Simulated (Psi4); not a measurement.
# C7H8OSi (SMILES C1=C[C@H]2C=C[Si@H](C=C2)O1): levels of theory compared

We compute a comparison of 5 runs (HF/STO-3G, HF/6-31G, HF/def2-SVP, B3LYP/6-31G*, PBE0/def2-SVP) of C7H8OSi. 

Program for the calculation: Psi4 1.11.

7 further runs of the same task are left out: 3 that didn't finish, 4 set aside as unsound or not needed.

## Step 1: Starting point

C7H8OSi: 17 atoms, total charge 0, spin state singlet. SMILES: `C1=C[C@H]2C=C[Si@H](C=C2)O1`. The shape is that of a GFN2-xTB optimisation.

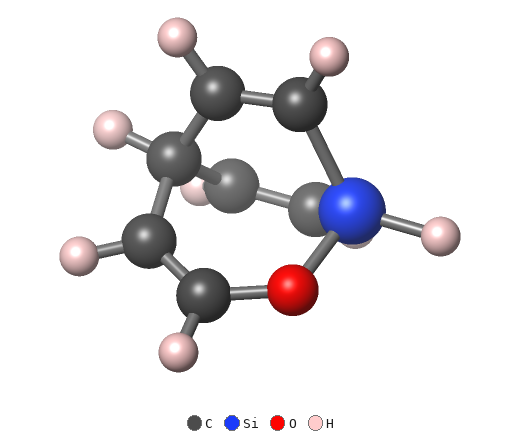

The structure, seen from a chosen angle (carbon dark grey, silicon blue, oxygen red, hydrogen pink).

## Step 2: The energy at HF/STO-3G (run 1)

c7h8osi.dat reads:

```
memory 3300 MB

molecule m {
  0 1
  C     -0.712480    -1.787710     0.000000
  C     -1.463190    -0.692980     0.000000
  C     -0.974110     0.746540     0.000000
  C     -0.182880     0.993460     1.262520
  C      1.043590     0.513140     1.431360
  Si     1.636060    -0.553320     0.000000
  C      1.043590     0.513140    -1.431360
  C     -0.182880     0.993460    -1.262520
  O      0.632490    -1.869280     0.000000
  H     -1.174010    -2.769640     0.000000
  H     -2.533590    -0.830010     0.000000
  H     -1.852770     1.397450     0.000000
  H     -0.688340     1.569390     2.028920
  H      1.581610     0.700160     2.348370
  H      2.933610    -1.193370     0.000000
  H      1.581610     0.700160    -2.348370
  H     -0.688340     1.569390    -2.028920
  units angstrom
  symmetry c1
  no_reorient
  no_com
}

set globals {
  basis STO-3G
  puream true
  e_convergence 1e-09
  d_convergence 1e-08
  scf_type pk
}

e_tot, wfn = energy("hf", return_wfn=True)
oeprop(wfn, "LOWDIN_CHARGES", "DIPOLE", "WIBERG_LOWDIN_INDICES", title="HF")
```

Run with:

```bash
$ psi4 c7h8osi.dat c7h8osi.out -n 1
```

c7h8osi.out:

```text
[...]
  Running in c1 symmetry.
[...]
  Nuclear repulsion =  520.892739533464123
[...]
  Multiplicity = 1
[...]
  Nalpha       = 36
  Nbeta        = 36
[...]
    Number of basis functions: 57
[...]
   @RHF iter   1:  -625.84256799709476   -6.04312e+00   4.74896e-03 ADIIS/DIIS
[...]
   @RHF iter  12:  -625.89693681535368   -6.36646e-12   8.61727e-09 DIIS
[...]
    Orbital Energies [Eh]
    ---------------------
    Doubly Occupied:
       1A    -68.037695     2A    -20.206135     3A    -11.067633
       4A    -11.054042     5A    -11.021109     6A    -11.021009
       7A    -10.986535     8A    -10.967923     9A    -10.967874
      10A     -6.011821    11A     -4.038265    12A     -4.036951
      13A     -4.036746    14A     -1.286098    15A     -1.067536
      16A     -0.959679    17A     -0.959024    18A     -0.861343
      19A     -0.758691    20A     -0.717383    21A     -0.656875
      22A     -0.640326    23A     -0.618762    24A     -0.573932
      25A     -0.557517    26A     -0.518734    27A     -0.498051
      28A     -0.491258    29A     -0.450355    30A     -0.449320
      31A     -0.425076    32A     -0.366572    33A     -0.356980
      34A     -0.301704    35A     -0.299383    36A     -0.230999
[...]
  @RHF Final Energy:  -625.89693681535368
   => Energetics <=
    Nuclear Repulsion Energy =            520.8927395334641233
    One-Electron Energy =               -1898.5806804747844581
    Two-Electron Energy =                 751.7910041259667651
    Total Energy =                       -625.8969368153536834
[...]
 Multipole Moments:
 ------------------------------------------------------------------------------------
     Multipole            Electronic (a.u.)      Nuclear  (a.u.)        Total (a.u.)
 ------------------------------------------------------------------------------------
 L = 1.  Multiply by 2.5417464519 to convert [e a0] to [Debye]
 Dipole X            :        -34.8050459           35.0626966            0.2576507
 Dipole Y            :         26.5794808          -26.2348599            0.3446209
 Dipole Z            :         -0.0000000            0.0000000           -0.0000000
 Magnitude           :                                                    0.4302876
[...]
```

It took 2.8 s on 1 thread of Intel Xeon Platinum 8488C (Sapphire Rapids), shared host; peak memory 0.2 GiB.

## Step 3: Energy and gradient at HF/6-31G (run 2)

input.dat reads:

```
memory 3300 mb

molecule molecule1 {
  0 1
  C     -0.712480    -1.787710     0.000000
  C     -1.463190    -0.692980     0.000000
  C     -0.974110     0.746540     0.000000
  C     -0.182880     0.993460     1.262520
  C      1.043590     0.513140     1.431360
  Si     1.636060    -0.553320     0.000000
  C      1.043590     0.513140    -1.431360
  C     -0.182880     0.993460    -1.262520
  O      0.632490    -1.869280     0.000000
  H     -1.174010    -2.769640     0.000000
  H     -2.533590    -0.830010     0.000000
  H     -1.852770     1.397450     0.000000
  H     -0.688340     1.569390     2.028920
  H      1.581610     0.700160     2.348370
  H      2.933610    -1.193370     0.000000
  H      1.581610     0.700160    -2.348370
  H     -0.688340     1.569390    -2.028920
  symmetry c1
  no_reorient
  no_com
}

set globals {
  puream        true
  e_convergence 1e-09
  d_convergence 1e-08
  scf_type      pk
}

energy_value, wavefunction = gradient('hf/6-31G', return_wfn=True)
oeprop(wavefunction, 'DIPOLE', 'QUADRUPOLE', 'MULLIKEN_CHARGES', title='HF')
```

Run with:

```bash
$ psi4 input.dat output.dat -n 1
```

output.dat:

```text
[...]
  Running in c1 symmetry.
[...]
  Nuclear repulsion =  520.892739533464123
[...]
  Multiplicity = 1
[...]
  Nalpha       = 36
  Nbeta        = 36
[...]
    Number of basis functions: 101
[...]
   @RHF iter   1:  -633.14878184934321   -3.84980e-01   4.72143e-03 ADIIS/DIIS
[...]
   @RHF iter  13:  -633.29066053356189   -6.02540e-12   3.33867e-09 DIIS
[...]
  @RHF Final Energy:  -633.29066053356189
   => Energetics <=
    Nuclear Repulsion Energy =            520.8927395334641233
    One-Electron Energy =               -1902.7509149055779289
    Two-Electron Energy =                 748.5675148385518014
    Total Energy =                       -633.2906605335618906
[...]
  -Total Gradient:
     Atom            X                  Y                   Z
    ------   -----------------  -----------------  -----------------
       1        0.027353944683     0.023101676538     0.000000000000
       2        0.014946931881     0.006843926545     0.000000000000
       3        0.011934015035    -0.002067907250    -0.000000000000
       4       -0.000905661913    -0.010173163316    -0.010056913416
       5       -0.007186737424    -0.001669237570    -0.013135347716
       6       -0.027452711337    -0.037655065561     0.000000000000
       7       -0.007186737424    -0.001669237570     0.013135347716
       8       -0.000905661913    -0.010173163316     0.010056913416
       9        0.024453497122     0.029426696035     0.000000000000
      10       -0.003816027748    -0.009738118970     0.000000000000
      11       -0.004955183252     0.001630551506    -0.000000000000
      12       -0.006988826453     0.004852046096     0.000000000000
[...]
 Multipole Moments:
 ------------------------------------------------------------------------------------
     Multipole            Electronic (a.u.)      Nuclear  (a.u.)        Total (a.u.)
 ------------------------------------------------------------------------------------
 L = 1.  Multiply by 2.5417464519 to convert [e a0] to [Debye]
 Dipole X            :        -35.4005242           35.0626966           -0.3378276
 Dipole Y            :         27.0059889          -26.2348599            0.7711289
 Dipole Z            :         -0.0000000            0.0000000           -0.0000000
 Magnitude           :                                                    0.8418832
 L = 2.  Multiply by 1.3450342976 to convert [e a0^2] to [Debye ang]
 Quadrupole XX       :       -403.7474973          362.5195316          -41.2279657
 Quadrupole XY       :         33.4073915          -32.8710060            0.5363855
[...]
```

It took 16 s on 1 thread of Intel Xeon Platinum 8488C (Sapphire Rapids), shared host; peak memory 0.38 GiB.

Runs 3 to 4 aren't shown in full; the table further down has their settings and results.

## Step 4: A single-point energy at PBE0/def2-SVP (run 5)

input.json reads:

```json
{
 "schema_name": "qcschema_input",
 "schema_version": 1,
 "molecule": {
  "schema_name": "qcschema_molecule",
  "schema_version": 2,
  "symbols": ["C", "C", "C", "C", "C", "Si", "C", "C", "O", "H", "H", "H", "H", "H", "H", "H", "H"],
  "geometry": [-1.34639207, -3.37828229, 0.0, -2.76502837, -1.30954241, 0.0, -1.84080112, 1.41075614, 0.0, -0.34559311, 1.87736732, 2.38581703, 1.97209929, 0.96969406, 2.70487839, 3.09170532, -1.04562326, 0.0, 1.97209929, 0.96969406, -2.70487839, -0.34559311, 1.87736732, -2.38581703, 1.19523288, -3.53242725, 0.0, -2.21855737, -5.23386106, 0.0, -4.78779121, -1.56849158, 0.0, -3.50122787, 2.64079777, 0.0, -1.30077408, 2.96571728, 3.83410313, 2.98880974, 1.32311064, 4.43777614, 5.54371946, -2.25514247, 0.0, 2.98880974, 1.32311064, -4.43777614, -1.30077408, 2.96571728, -3.83410313],
  "molecular_charge": 0,
  "molecular_multiplicity": 1,
  "fix_symmetry": "c1",
  "fix_com": true,
  "fix_orientation": true
 },
 "driver": "energy",
 "model": {
  "method": "pbe0",
  "basis": "def2-SVP"
 },
 "keywords": {
  "puream": true,
  "e_convergence": 1e-09,
  "d_convergence": 1e-08,
  "scf_type": "direct",
  "dft_radial_points": 99,
  "dft_spherical_points": 590
 }
}
```

Run with:

```bash
$ psi4 --qcschema input.json -n 1 --memory 3300MB
```

stdout:

```text
[...]
  Running in c1 symmetry.
[...]
  Nuclear repulsion =  520.892739591975442
[...]
  Multiplicity = 1
[...]
  Nalpha       = 36
  Nbeta        = 36
[...]
    Number of basis functions: 170
[...]
   @DF-RKS iter   1:  -634.91714999018495    2.57525e-01   5.31112e-03 ADIIS/DIIS
[...]
   @RKS iter  19:  -635.37293527998725   -9.09495e-13   3.84619e-09 DIIS
[...]
    Orbital Energies [Eh]
    ---------------------
    Doubly Occupied:
       1A    -66.259685     2A    -19.220723     3A    -10.283760
       4A    -10.252100     5A    -10.246712     6A    -10.246699
       7A    -10.227696     8A    -10.217076     9A    -10.217058
      10A     -5.347725    11A     -3.687182    12A     -3.684004
      13A     -3.683999    14A     -1.058059    15A     -0.860882
      16A     -0.771729    17A     -0.767989    18A     -0.694417
      19A     -0.634925    20A     -0.581022    21A     -0.545110
      22A     -0.527101    23A     -0.516212    24A     -0.476797
      25A     -0.461484    26A     -0.440041    27A     -0.423951
      28A     -0.417656    29A     -0.396392    30A     -0.381896
      31A     -0.357668    32A     -0.326547    33A     -0.314534
      34A     -0.283100    35A     -0.272241    36A     -0.229939
[...]
  @RKS Final Energy:  -635.37293527998725
   => Energetics <=
    Nuclear Repulsion Energy =            520.8927395919754417
    One-Electron Energy =               -1904.0912807431157034
    Two-Electron Energy =                 800.8987195636278784
    DFT Exchange-Correlation Energy =     -53.0731136924748341
    Empirical Dispersion Energy =           0.0000000000000000
    VV10 Nonlocal Energy =                  0.0000000000000000
    Total Energy =                       -635.3729352799872458
[...]
 Multipole Moments:
 ------------------------------------------------------------------------------------
     Multipole            Electronic (a.u.)      Nuclear  (a.u.)        Total (a.u.)
 ------------------------------------------------------------------------------------
 L = 1.  Multiply by 2.5417464519 to convert [e a0] to [Debye]
 Dipole X            :        -35.3023218           35.0626967           -0.2396252
 Dipole Y            :         26.6636749          -26.2348599            0.4288150
 Dipole Z            :         -0.0000000           -0.0000000           -0.0000000
 Magnitude           :                                                    0.4912256
[...]
```

The result, in JSON:

```text
{
 "driver": "energy",
 "model": {
  "method": "pbe0",
  "basis": "def2-SVP"
 },
 "success": true,
 "return_result": -635.3729352799872,
 "properties": {
  "calcinfo_nbasis": 170,
  "calcinfo_nmo": 170,
  "calcinfo_nalpha": 36,
  "calcinfo_nbeta": 36,
  "calcinfo_natom": 17,
  "nuclear_repulsion_energy": 520.8927395919754,
  "return_energy": -635.3729352799872,
  "scf_one_electron_energy": -1904.0912807431157,
  "scf_two_electron_energy": 800.8987195636279,
  "scf_xc_energy": -53.073113692474834,
  "scf_dipole_moment": [-0.23962519247456981, 0.42881500752708135, -1.3683498778505054e-13],
  "scf_total_energy": -635.3729352799872,
  "scf_iterations": 19
 }
}
```

Run time: 1.9 min. Hardware: 1 thread of Intel Xeon Platinum 8488C (Sapphire Rapids), shared host; peak memory 2.1 GiB.

## Step 5: The series

```csv
run,level,task,integrals,energy (Eh),dipole moment (D),HOMO energy (eV),LUMO energy (eV),wall time
1,HF/STO-3G,energy,pk,-625.896937,1.09,-6.29,7.81,2.8 s
2,HF/6-31G,gradient,pk,-633.290661,2.14,-8.60,2.92,16 s
3,HF/def2-SVP,gradient,direct,-633.150516,1.39,-8.75,2.96,57 s
4,B3LYP/6-31G* (spherical functions),gradient,pk,-636.228828,1.37,-5.78,-0.72,98 s
5,PBE0/def2-SVP,energy,direct,-635.372935,1.25,-6.26,-0.78,1.9 min
```

## Step 6: Summary of results

| quantity | value |
| --- | --- |
| run 5: total energy | -635.37294 Eh |
| run 5: dipole moment | 1.25 D |
| run 5: HOMO energy | -6.26 eV |
| run 5: LUMO energy | -0.78 eV |
| run 5: HOMO–LUMO gap | 5.48 eV |

In words: The dipole moment (its size) runs from 1.09 D (HF/STO-3G) to 2.14 D (HF/6-31G). The HOMO–LUMO gap runs from 5.05 eV (B3LYP/6-31G*) to 14.09 eV (HF/STO-3G). The two ends differ in method and basis. Totals of different functionals can't be ranked against each other. In run 1 the basis is minimal, so the values are rough. All runs together took 4.8 min, the longest 1.9 min.
